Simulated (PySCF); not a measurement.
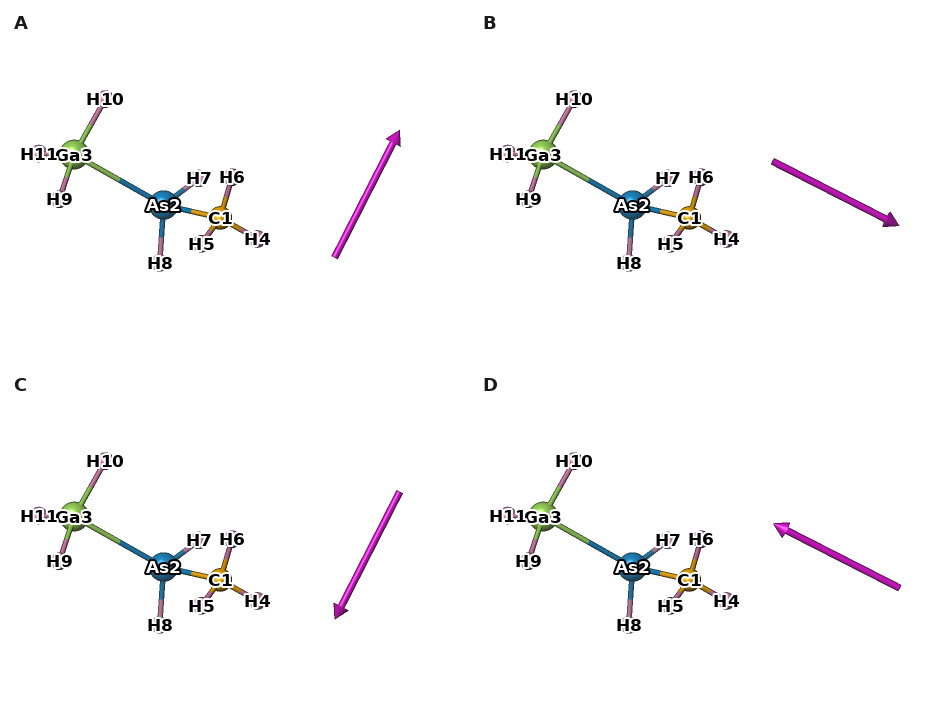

The same molecule four times, each with an arrow. The geometry was computed by an optimisation with PBE0-D3(BJ)/def2-SVP. No frequency run is at hand to confirm it as a minimum. Level of theory: B97-2/pcSseg-2, gas phase (PySCF 2.14.0).

> Which arrow points along the dipole moment, from the negative to the positive end?

B. The dipole moment is 4.42 D; it points from the side of H11 to the side of H4 (the outermost atoms at the two ends).

Cost: the B97-2/pcSseg-2 NMR shielding run behind this (11 atoms in its input) took 31 s (wall time) on one thread (processor not recorded).
